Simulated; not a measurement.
# SiSe2 monolayer (2H): modes against biaxial strain in the plane of the sheet

Aim: how do the optical modes of SiSe2 monolayer (2H) shift and split under this strain?

Main program and level: unnamed code; DFT PBE, scalar-relativistic, plane waves, PAW; PAW set soft_1.

### 1. The structure

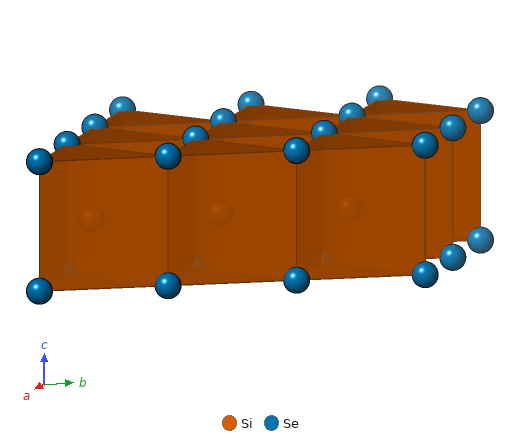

The starting structure, seen slightly off an axis (silicon orange, selenium blue). 3×3×1 cells are drawn. Some periodic images of atoms are drawn too.

The cell holds 3 atoms: 1 Si and 2 Se. Its edges and angles: a = 3.450 Å, b = 3.450 Å, c = 30.460 Å, α = 90.0°, β = 90.0°, γ = 120.0°. Vacuum lies along c. The height across the vacuum is the one that the program set for its solve, not the one typed.

### 2. A rough relaxation first

A rough relaxation comes first, because large forces or stress need no tight tolerances yet. The program lengthens the typed cell of 20.0 Å along the normal to 30.5 Å, as its cut-off of the electrostatics needs, and moves no atom.

input.yaml reads:

```yaml
crystal:
  lattice:
    - [3.45, 0.0, 0.0]
    - [-1.725, 2.98779, 0.0]
    - [0.0, 0.0, 20.0]
  atoms:
    - { symbol: Si, position: [0.333333, 0.666667, 0.5] }
    - { symbol: Se, position: [0.666667, 0.333333, 0.58325] }
    - { symbol: Se, position: [0.666667, 0.333333, 0.41675] }
  periodic: [true, true, false]
kpoints:
  mp_grid: { grid: [6, 6, 1] }
hamiltonian:
  xc: pbe
  pseudopotentials: { kind: paw, paw: { folder: soft_1 } }
scf:
  occupations: { method: gaussian, width: 0.1 }
output:
  forces: true
  stress: true
  eigenvalues: true
relax:
  adjacent_minimum: "off"
  f_tol: 0.05
  max_steps: 80
  cell: { stress_2d_tol: 0.02 }
```

Run with:

```console
> dft run input.yaml --threads 4 --pin off --max-ram 16384MiB --backend cpu --events-out ev --progress --plain --runs-dir out
```

Numbers of over 12 decimals in the logs are rounded to 6 here.

What it wrote:

```text
[...]
F+E_penalty+E_count = -11573.77078099 eV   max|allowed force component| = 8.073e-5 eV/Å   (the final SCF, on the basis selected at the relaxed cell)
  cell:  # Å, volume = 312.7937 Å³
    - [3.443489, 0, 0.0]
    - [-1.721745, 2.982149, 0.0]
    - [0.0, 0.0, 30.46]
  atoms:
    - { symbol: Si, position: [0.333333, 0.666667, 0.328299] }
    - { symbol: Se, position: [0.666667, 0.333333, 0.380410] }
    - { symbol: Se, position: [0.666667, 0.333333, 0.276189] }
[key lines of the parts left out:]
SCF converged after 6 iterations
Free energy (F): -11573.770781 eV
Fermi energy:    -5.167100 eV
P = ½ c Tr σ = 0.0018 N/m
```

It took 10 s on 4 threads of Arm Neoverse V1, shared host; peak memory 0.56 GiB; 38 s of CPU time.

Relaxation path:

```
step  energy less that of the first step (eV)  largest force component (eV/Å)  volume (Å³)
   1                                   0.0000                          1.0818       313.98
   2                                   0.1773                          2.1629       323.62
   3                                  -0.0878                          0.2206       315.43
   4                                  -0.0918                          0.0389       314.06
   5                                  -0.0922                          0.0063       313.17
   6                                  -0.0922                          0.0001       312.79
  7*                                  -0.0922                          0.0001       312.79
```

Relaxation steps marked * repeat the geometry before them on a plane-wave basis chosen anew for their cell, so energy and pressure can jump there. Relaxation step 2 was tried and not accepted.

Forces are held to the 12 operations that the run works with; a distortion that breaks them can't arise in this run.

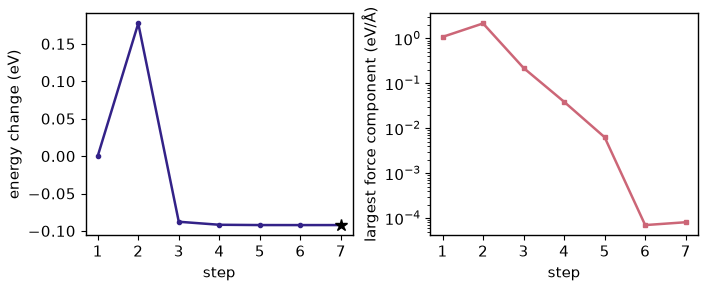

Energy and largest force along the relaxation. Stars mark steps on a basis chosen anew.

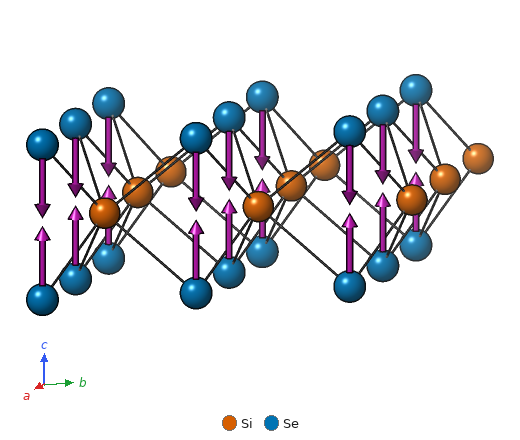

Displacements in the relaxation, exaggerated, measured against the changing cell; the longest in the cell stands for 0.08 Å. 3×3×1 cells are drawn.

```
cell as run  before  after  change
      a (Å)   3.450  3.443  -0.2 %
      b (Å)   3.450  3.443  -0.2 %
```

The atoms that moved most (Å, along periodic axes as changes of fractional coordinates times the final cell, across vacuum about the mean position):

```
atom     dx     dy      dz  length
 Se3  0.000  0.000   0.078   0.078
 Se2  0.000  0.000  -0.078   0.078
```

The relaxed structure:

```
Si Se
1.0
     3.44349    0.00000    0.00000
    -1.72174    2.98215    0.00000
     0.00000    0.00000   30.46000
Si Se
1 2
Direct
  0.33333 0.66667 0.32830
  0.66667 0.33333 0.38041
  0.66667 0.33333 0.27619
```

Numbers from this step:

* gap on the k-mesh: 0 eV
* area per atom: 3.423 Å²

The relaxation ends with a largest force component of 8.1e-5 eV/Å.

### 3. Bringing the structure to rest

The cell and atoms are relaxed, since residual forces and stress would shift the frequencies.

input.yaml reads:

```yaml
crystal:
  lattice:
    - [3.4434891696, 0.0, 0.0]
    - [-1.7217445848, 2.9821490985, 0.0]
    - [0.0, 0.0, 30.46]
  atoms:
    - { symbol: Si, position: [0.3333333333, 0.6666666667, 0.3282994091] }
    - { symbol: Se, position: [0.6666666667, 0.3333333333, 0.3804096425] }
    - { symbol: Se, position: [0.6666666667, 0.3333333333, 0.2761891757] }
  periodic: [true, true, false]
kpoints:
  mp_grid: { grid: [15, 15, 1] }
hamiltonian:
  xc: pbe
  pseudopotentials: { kind: paw, paw: { folder: soft_1 } }
scf:
  occupations: { method: gaussian, width: 0.1 }
output:
  forces: true
  stress: true
  eigenvalues: true
  write_density: true
  write_potential: true
  elf: true
  volumetric_format: npy
relax:
  adjacent_minimum: "off"
  f_tol: 0.005
  max_steps: 80
  cell: { stress_2d_tol: 0.02 }
```

What it wrote:

```text
[...]
Crystal: 3 atoms, lattice volume = 312.794 Å³
Basis set: ecut = 420 eV, 6065 PW (Γ), exchange–correlation on 48×48×432 points (8 copies of the dense FFT grid, shifted against one another)
Bands: 22, of which v1, the nominal top of the filled ones, is band 18 counted from 1 (17 counted from 0)
Symmetry: 12 space group operations
[...]
k-points: 27 of 225 (time reversal used)
[...]
SCF iter   7: F=-11573.769770 eV  HF=-11573.769769 eV  |F-HF|=1.59e-7  |Δ(HF+E_count)|=   6.40e-7  Δρ=4.61e-6  dr2=9.56e-8  ethr=2.78e-10  ⟨swp⟩=17.8  Hψ=6732  notcnv=0
SCF 1 converged in 7 iterations: F = -11573.769770 eV  dr2 = 9.56e-8
[...]
relax step   1: F+E_penalty+E_count = -11573.76976953 eV  Δ(F+E_penalty+E_count) = +0.000e0 eV  max|allowed force component| = 7.395e-2 eV/Å  Δτ_max = 0.0000 Å  P = -0.210 N/m  Ω = 312.794 Å³  fix = [c, alpha, beta]  reactions: c +0.000 N/m  (7 SCF iters, dr2 threshold 1.00e-7 eV, accepted)
Crystal: 3 atoms, lattice volume = 309.944 Å³
Basis set: ecut = 420 eV, 6041 PW (Γ), exchange–correlation on 48×48×432 points (8 copies of the dense FFT grid, shifted against one another)
[...]
SCF iter   5: F=-11573.768007 eV  HF=-11573.768007 eV  |F-HF|=6.03e-8  |Δ(HF+E_count)|=   4.52e-7  Δρ=2.91e-6  dr2=2.27e-8  ethr=8.33e-10  ⟨swp⟩=18.6  Hψ=6400  notcnv=0
SCF 2 converged in 5 iterations: F = -11573.768007 eV  dr2 = 2.27e-8
  Residual-converged pass: ⟨swp⟩=1.1  Hψ=705  notcnv=0  max |occ|·‖R‖ = 7.0e-9 eV (tolerance 1.0e-8 eV)  dr2=2.27e-8  dr2_onsite=1.39e-8  max |Δocc| = 4.8e-12
[...]
relax step   2: F+E_penalty+E_count = -11573.76800728 eV  Δ(F+E_penalty+E_count) = +1.762e-3 eV  max|allowed force component| = 1.667e-1 eV/Å  Δτ_max = 0.0194 Å  P = +0.158 N/m  Ω = 309.944 Å³  energy of the carried Pulay correction = +3.617e-5 eV  fix = [c, alpha, beta]  (5 SCF iters, dr2 threshold 3.00e-7 eV, rejected (line search))
Crystal: 3 atoms, lattice volume = 311.620 Å³
[...]
SCF iter   8: F=-11573.770497 eV  HF=-11573.770497 eV  |F-HF|=5.46e-11  |Δ(HF+E_count)|=  7.44e-10  Δρ=2.87e-8  dr2=2.10e-12  ethr=1.00e-12  ⟨swp⟩=12.4  Hψ=4752  notcnv=0
SCF 3 converged in 8 iterations: F = -11573.770497 eV  dr2 = 2.10e-12
relax step   3: F+E_penalty+E_count = -11573.77049668 eV  Δ(F+E_penalty+E_count) = -7.272e-4 eV  max|allowed force component| = 1.195e-2 eV/Å  Δτ_max = 0.0067 Å  P = -0.043 N/m  Ω = 311.620 Å³  energy of the carried Pulay correction = +1.485e-5 eV  fix = [c, alpha, beta]  reactions: c -0.000 N/m  (8 SCF iters, accepted)
[...]
relax step   4: F+E_penalty+E_count = -11573.77051712 eV  Δ(F+E_penalty+E_count) = -2.044e-5 eV  max|allowed force component| = 9.215e-5 eV/Å  Δτ_max = 0.0007 Å  P = +0.001 N/m  Ω = 311.411 Å³  energy of the carried Pulay correction = +1.750e-5 eV  fix = [c, alpha, beta]  reactions: c +0.000 N/m  (4 SCF iters, dr2 threshold 8.92e-9 eV, accepted)
[...]
SCF iter   6: F=-11573.770500 eV  HF=-11573.770500 eV  |F-HF|=6.37e-11  |Δ(HF+E_count)|=  5.46e-12  Δρ=9.73e-9  dr2=2.11e-13  ethr=1.00e-12  ⟨swp⟩=7.1  Hψ=2745  notcnv=0
SCF 5 converged in 6 iterations: F = -11573.770500 eV  dr2 = 2.11e-13
relax step   5: F+E_penalty+E_count = -11573.77049971 eV  Δ(F+E_penalty+E_count) = +1.741e-5 eV  max|allowed force component| = 1.129e-4 eV/Å  Δτ_max = 0.0000 Å  P = +0.001 N/m  Ω = 311.411 Å³  fix = [c, alpha, beta]  reactions: c +0.000 N/m  stress off target by 1.29e-3 N/m on what of the cell is left free  SCF on the basis re-selected at this cell (its energy is not comparable with the rows above)  (6 SCF iters)
[...]
SCF converged after 6 iterations
Free energy (F): -11573.770500 eV
[...]
Internal energy: -11573.763601 eV  (E = F + TS)
E sigma→0 (E₀):  -11573.767050 eV
Entropy (-TS):   -0.006899 eV (-2.300 meV/atom)
Fermi energy:    -5.218407 eV
[...]
--- Forces (eV/Å), atoms counted from 1 ---
  atom   1  Si     0.00000000    -0.00000000     0.00000000
  atom   2  Se    -0.00000000     0.00000000     0.00011289
  atom   3  Se     0.00000000     0.00000000    -0.00011289
  max |Σ_I F_I| component: 1.85e-17 eV/Å
--- 2D stress c σ (N/m, compression-positive) ---
        0.001293      -0.000000       0.000000
        0.000000       0.001293       0.000000
        0.000000       0.000000       0.000000
  P = ½ c Tr σ = 0.0013 N/m
--- Band table (eV; the first three rows and the last of 27) ---
  k-point 0: bands = [... 14 lower, -6.1862, -6.1862, -4.8013, -4.8013, -4.0610, -1.7269, -1.7269, -1.1108]
  k-point 1: bands = [... 14 lower, -6.8095, -6.3163, -5.2269, -4.8799, -3.6563, -1.8711 (-1.8711°), -1.5624, -0.8478]
  k-point 2: bands = [... 14 lower, -7.6544, -6.6385, -6.1269, -5.0889, -3.3640, -2.0104, -1.1714, -0.4239]
  k-point 26: bands = [... 14 lower, -10.0885, -9.3627, -8.6978, -5.7183, -4.5541, -3.2332, 0.0607, 1.0179]
  ° read free of the cell's end (the report's vacuum.weakly_bound_levels)
--- Relaxed structure (4 steps of the walk, 3 accepted, 1 SCFs on fresh bases) ---
[...]
cell:  # Å, volume = 311.4114 Å³
    - [3.435872, -8.456435971432956e-19, 0]
    - [-1.717936, 2.975553, 0]
    - [0, 0, 30.46]
  atoms:
    - { symbol: Si, position: [0.333333, 0.666667, 0.3282994091] }
    - { symbol: Se, position: [0.666667, 0.333333, 0.380604] }
    - { symbol: Se, position: [0.666667, 0.333333, 0.275995] }
```

The job ended after 27 s (4 threads; peak memory 0.65 GiB).

The steps of the relaxation:

```
step  energy less that of the first step (eV)  largest force component (eV/Å)  volume (Å³)
   1                                   0.0000                          0.0740       312.79
   2                                   0.0018                          0.1667       309.94
   3                                  -0.0007                          0.0119       311.62
   4                                  -0.0007                          0.0001       311.41
  5*                                  -0.0007                          0.0001       311.41
```

Relaxation steps marked * repeat the geometry before them on a plane-wave basis chosen anew for their cell, so energy and pressure can jump there. Relaxation step 2 was tried and not accepted.

The run keeps the 12 symmetry operations that it works with, so distortions that break them were not tested.

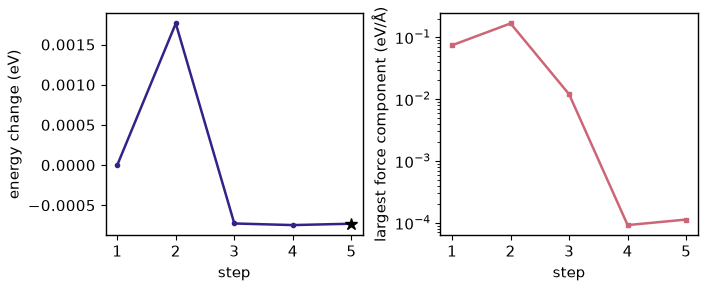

Energy and largest force along the relaxation. Stars mark steps on a basis chosen anew.

| cell as run | before | after | change |
| --- | --- | --- | --- |
| a (Å) | 3.443 | 3.436 | -0.2 % |
| b (Å) | 3.443 | 3.436 | -0.2 % |

The relaxed structure:

```xyz
3
Lattice="3.4359 0.0000 0.0000 -1.7179 2.9756 0.0000 0.0000 0.0000 30.4600" Properties=species:S:1:pos:R:3
Si    0.0000    1.9837   10.0000
Se    1.7179    0.9919   11.5932
Se    1.7179    0.9919    8.4068
```

Numbers from this step:

* area per atom: 3.408 Å²

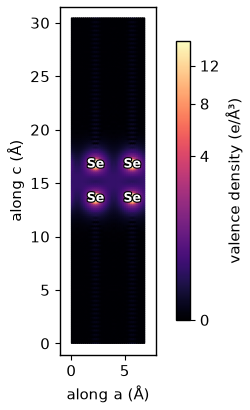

Valence density in the ac plane at fractional y = 0.333, with atoms of Se within 0.2 Å of it. It is the smooth field of the valence electrons, not physical close to the nuclei. The colour scale is stretched toward low values.

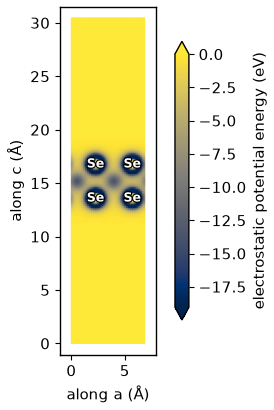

Electrostatic potential energy in the ac plane at fractional y = 0.333, with atoms of Se within 0.2 Å of it. With pseudopotentials it is smooth inside the atoms' cores, unlike the true potential.

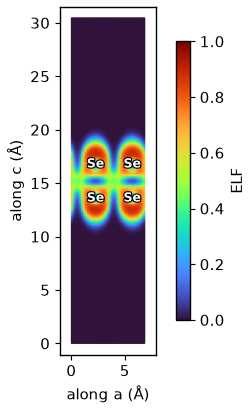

ELF in the ac plane at fractional y = 0.333, with atoms of Se within 0.2 Å of it. It is the smooth field of the valence electrons, not physical close to the nuclei.

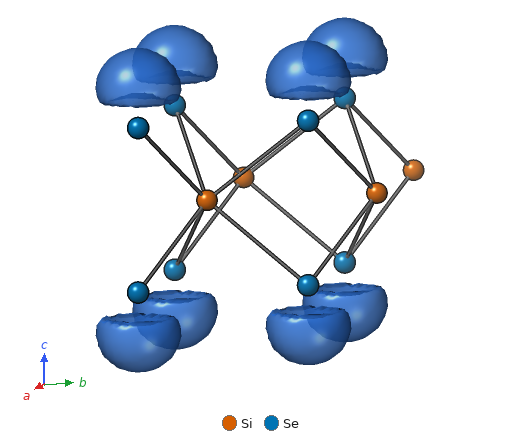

Surface of ELF = 0.81. 2×2×1 cells are drawn.

The relaxation ends with a largest force component of 1.1e-4 eV/Å.

### 4. Tight relaxation

Phonons need small forces and stress, so the relaxation is finished with tight tolerances on 15×15×1 k points.

input.yaml reads:

```yaml
crystal:
  lattice:
    - [3.4358722892, 0.0, 0.0]
    - [-1.7179361446, 2.9755526866, 0.0]
    - [0.0, 0.0, 30.46]
  atoms:
    - { symbol: Si, position: [0.3333333333, 0.6666666667, 0.3282994091] }
    - { symbol: Se, position: [0.6666666667, 0.3333333333, 0.3806042055] }
    - { symbol: Se, position: [0.6666666667, 0.3333333333, 0.2759946127] }
  periodic: [true, true, false]
kpoints:
  mp_grid: { grid: [15, 15, 1] }
hamiltonian:
  xc: pbe
  pseudopotentials: { kind: paw, paw: { folder: soft_1 } }
scf:
  occupations: { method: methfessel_paxton, width: 0.2 }
output:
  forces: true
  stress: true
  eigenvalues: true
relax:
  adjacent_minimum: "off"
  f_tol: 0.001
  max_steps: 60
  cell: { stress_2d_tol: 0.002 }
```

What it wrote:

```text
[...]
Crystal: 3 atoms, lattice volume = 311.411 Å³
Basis set: ecut = 420 eV, 6065 PW (Γ), exchange–correlation on 48×48×432 points (8 copies of the dense FFT grid, shifted against one another)
Bands: 22, of which v1, the nominal top of the filled ones, is band 18 counted from 1 (17 counted from 0)
Symmetry: 12 space group operations
[...]
° read free of the cell's end (the report's vacuum.weakly_bound_levels)
--- Relaxed structure (3 steps of the walk, 2 accepted, 1 SCFs on fresh bases) ---
[...]
cell:  # Å, volume = 311.4189 Å³
    - [3.435914, 0.0, 0.0]
    - [-1.717957, 2.975589, 0.0]
    - [0.0, 0.0, 30.46]
  atoms:
    - { symbol: Si, position: [0.333333, 0.666667, 0.328299] }
    - { symbol: Se, position: [0.666667, 0.333333, 0.380602] }
    - { symbol: Se, position: [0.666667, 0.333333, 0.275997] }
[key lines of the parts left out:]
SCF converged after 9 iterations
Free energy (F): -11573.767658 eV
Fermi energy:    -5.212870 eV
P = ½ c Tr σ = -0.0001 N/m
```

Run time: 21 s. Hardware: 4 threads; peak memory 0.65 GiB.

Little changed from the start: no atom moved by 0.005 Å and no cell edge by 0.1 %.

The largest force component left is 0.0065 meV/Å, within the tolerances set.

### 5. Zone-centre response at rest

Phonons follow from the second derivative of the energy, found here by linear response.

The modes at rest are the reference of the series.

input.yaml, the sections that differ from step 4:

```yaml
crystal:
  lattice:
    - [3.4359137026, 0.0, 0.0]
    - [-1.7179568513, 2.9755885516, 0.0]
    - [0.0, 0.0, 30.46]
  atoms:
    - { symbol: Si, position: [0.3333333333, 0.6666666667, 0.3282994091] }
    - { symbol: Se, position: [0.6666666667, 0.3333333333, 0.3806015592] }
    - { symbol: Se, position: [0.6666666667, 0.3333333333, 0.275997259] }
  periodic: [true, true, false]
output:
  eigenvalues: true
phonons:
  method: dfpt
# kpoints, hamiltonian, scf: as in step 4
# relax: removed
```

What it wrote:

```text
Warning: crystal.symmetry: narrowed to the stabiliser of the run's FFT grids — unitary ops 12 → 6. A phonons.method: dfpt run fills in the rows of the dynamical matrix that it does not solve by its symmetry operations, which is exact only for operations that map its FFT grids onto themselves: filled in by any other, the frequencies could depend on the order in which like atoms are typed, or, by more than the grids' own error, on where the crystal sits among the grids' points. Excluded: 6 operations. The run can therefore solve more perturbations, solve them on more k-points, or both, and cost more. [rest of the remark cut]
[...]
Crystal: 3 atoms, lattice volume = 311.419 Å³
Basis set: ecut = 420 eV, 6065 PW (Γ), exchange–correlation on 48×48×432 points (8 copies of the dense FFT grid, shifted against one another)
Bands: 22, of which v1, the nominal top of the filled ones, is band 18 counted from 1 (17 counted from 0)
Symmetry: 12 space group operations
k-points: 64 of 225 (irreducible under 2 space group operations, time reversal used)
[...]
SCF iter  10: F=-11573.767658 eV  HF=-11573.767658 eV  |F-HF|=7.82e-11  |Δ(HF+E_count)|=  6.58e-10  S|Δr|=    0.00e0  Δρ=1.57e-8  dr2=7.83e-13  ethr=1.00e-12  ⟨swp⟩=15.8  Hψ=11073  notcnv=0
SCF 1 converged in 10 iterations: F = -11573.767658 eV  dr2 = 7.83e-13
[...]
DFPT response loops at Γ: preconditioner auto → none (partly filled bands, converged f_vac=0.765); β = 0.50; Broyden in place of MSR1
SCF converged after 10 iterations
[...]
Free energy (F): -11573.767658 eV
[...]
Internal energy: -11573.765128 eV  (E = F + TS)
E sigma→0 (E₀):  -11573.767026 eV
Entropy (-TS):   -0.002530 eV (-0.843 meV/atom)
Fermi energy:    -5.212870 eV
[...]
--- Band table (eV; the first three rows and the last of 64) ---
  k-point 0: bands = [... 14 lower, -6.1868, -6.1868, -4.8014, -4.8014, -4.0614, -1.7275, -1.7275, -1.1110]
  k-point 1: bands = [... 14 lower, -6.8100, -6.3169, -5.2270, -4.8800, -3.6566, -1.8717 (-1.8717°), -1.5630, -0.8479]
  k-point 2: bands = [... 14 lower, -7.6541, -6.6390, -6.1270, -5.0890, -3.3642, -2.0107, -1.1719, -0.4240]
  k-point 63: bands = [... 14 lower, -9.8546, -9.5841, -7.4891, -6.1083, -4.3019, -2.3372, -0.5268, -0.0214]
  ° read free of the cell's end (the report's vacuum.weakly_bound_levels)
--- Phonons (Γ-DFPT): 6 representative perturbations + reference, on 64 of 225 k-points (Σ response iterations 23) ---
  ASR residual: 1.576e-5 → 0.000e0 eV/Å²; symmetrization residual: 6.315e-6 eV/Å²
  The last average, over the group as it would stand without the narrowing to the FFT grids, took up to 7.695e-7 eV/Å² of the zone centre's force constants
  ASR residual per site (eV/Å²): 1.58e-5 3.35e-6 1.97e-6
  Γ frequencies (cm⁻¹): -106.71 -106.71 0.00 0.00 0.00 202.08 202.08 215.96 355.86
  non-analytic LO–TO correction: not included (Born effective charges unavailable; polar crystals: no LO–TO splitting at Γ)
```

It took 80 s on 4 threads; peak memory 1.7 GiB; 5.1 min of CPU time.

This step gave:

| Quantity | Value |
| --- | --- |
| sum-rule residual before enforcement | 1.58e-5 eV/Å² |
| point group | -6m2 |
| highest optical mode at the zone centre (no LO-TO term) | 355.9 cm⁻¹ |
| lowest optical zone-centre mode | -106.7 cm⁻¹ |

Patterns of degenerate modes are one choice out of their space. Modes at Γ, with each element's share of the kinetic energy (negative means imaginary):

```csv
mode,frequency (cm⁻¹),symmetry,Si %,Se %
1,-106.7,E'',0,100
2,-106.7,E'',0,100
3,0.0,acoustic,15,85
4,0.0,acoustic,15,85
5,0.0,acoustic,15,85
6,202.1,E',85,15
7,202.1,E',85,15
8,216.0,A1',0,100
9,355.9,A2'',85,15
```

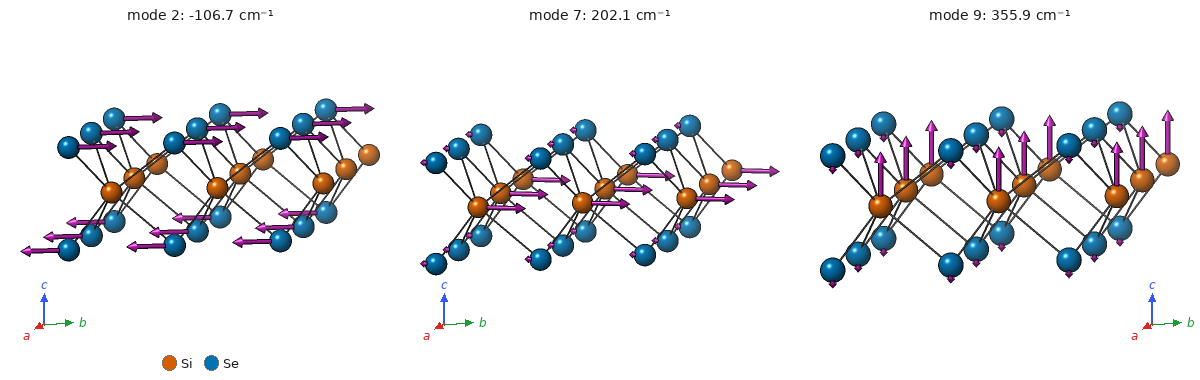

Displacement patterns of modes 2, 7 and 9 at Γ; arrows are exaggerated. 3×3×1 cells are drawn.

Before it was imposed, the acoustic sum rule was missed by 1.6e-5 eV/Å². Small misses are needed for a sound result but don't prove that mesh and cutoff are converged. The lowest optical mode is imaginary, 106.7i cm⁻¹, so the energy falls along it.

(Continued in part 2 of 2.)

[Logs are printed without paths, hosts, clocks, repeated set-up lines and the standing remarks that a program may print on its own settings, such as how far it seeks lower states.]

[Hosts, paths, dates, database ids (printed as entryN), source tags and the programs' standing remarks are cut or masked in the printed files.]
